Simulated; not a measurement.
**FH3OSi3: density, localisation and related maps**

```json
{"atom": "F", "x (Å)": "0.0143", "y (Å)": "-1.4234", "z (Å)": "2.5689"}
{"atom": "O", "x (Å)": "0.5318", "y (Å)": "1.0971", "z (Å)": "3.3579"}
{"atom": "Si", "x (Å)": "0.4016", "y (Å)": "0.0527", "z (Å)": "2.0134"}
{"atom": "Si", "x (Å)": "-0.3586", "y (Å)": "2.5284", "z (Å)": "3.1892"}
{"atom": "Si", "x (Å)": "-1.2907", "y (Å)": "1.4114", "z (Å)": "1.1553"}
{"atom": "H", "x (Å)": "1.7413", "y (Å)": "-0.0721", "z (Å)": "1.3754"}
{"atom": "H", "x (Å)": "-1.2466", "y (Å)": "1.8789", "z (Å)": "-0.2660"}
{"atom": "H", "x (Å)": "-2.6250", "y (Å)": "0.7849", "z (Å)": "1.4363"}
```

Geometry: r2SCAN-D4/def2-SVP.

The calculation used isolated molecule in a Gaussian basis; Kohn-Sham density functional theory, functional PBE0.

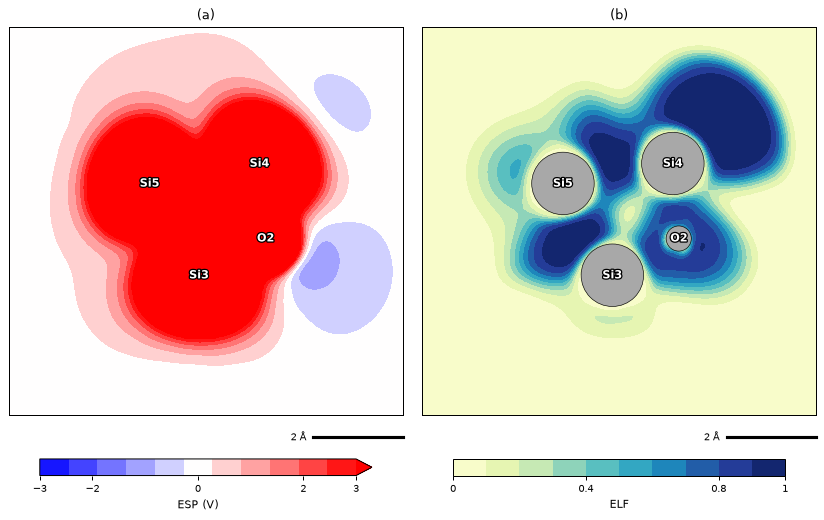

Figure 1. (a) molecular electrostatic potential; (b) electron localisation function on the plane of atoms Si3, Si5 and Si4. Grey discs cover the atomic cores in the ELF map.

Q: What do the fields say about this system?

A: Atoms in the plane: O and Si. Si–O (1.69 Å): the ELF peaks at about 0.85 between the atoms, as expected for a polar covalent bond. Si–Si (2.33 Å): the ELF peaks at about 0.95 between the atoms: localised, covalent bonding. Si–Si (2.50 Å): the ELF peaks at about 0.95 between the atoms (localised, covalent bonding). The ELF also peaks beside O2 and Si4, away from the bonds: lone-pair regions. In this plane, outside the dense part of the molecule, the potential is most negative (−1.1 V) near O2.

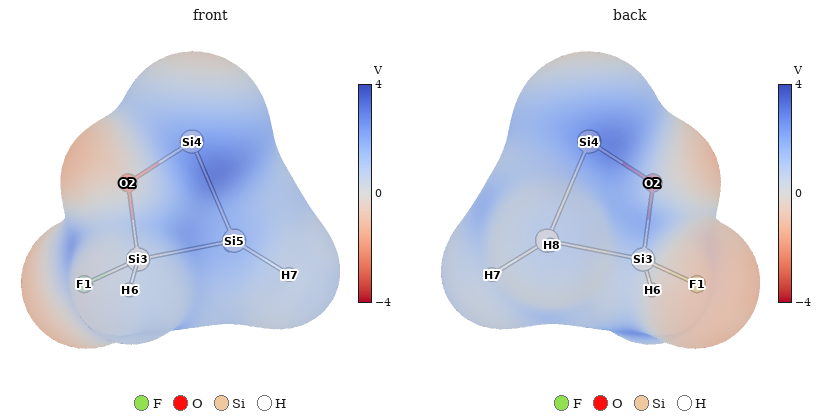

Figure 2. The molecular electrostatic potential painted on the density surface at 0.004 e/bohr³, seen from the front and from behind; the colour scale runs from red (negative) to blue (positive).

Q: Which sites attract a positive test charge, and which a negative one?

A: A positive charge is drawn to the negative regions and a negative charge to the positive ones. The most negative region (about −1.1 V) lies over O2, the most positive (about +3.1 V) over Si4. O2 is a likely acceptor of a hydrogen bond.

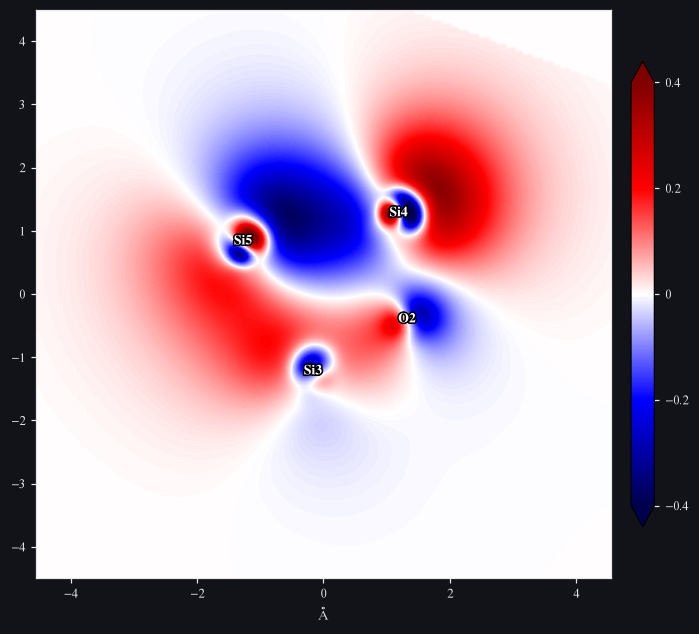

Figure 3. The HOMO on the plane of atoms Si3, Si5 and Si4 (values in Å⁻³ᐟ²; the overall sign is arbitrary).

Q: What is the character of this orbital?

A: It lies mainly on Si4 (about 50 %), Si5 (about 30 %) and Si3 (about 10 %). Its energy is −6.36 eV.

Run time: the run behind this (8 atoms in its input) needed 9.9 s of wall time on one thread of Intel Xeon 6975P-C (Granite Rapids). The command was `dft run input.yaml --threads 1 --pin off --max-ram 2610MiB --events-out events.jsonl --progress --plain --runs-dir runs`. The host was shared with other jobs. The program was a development build.
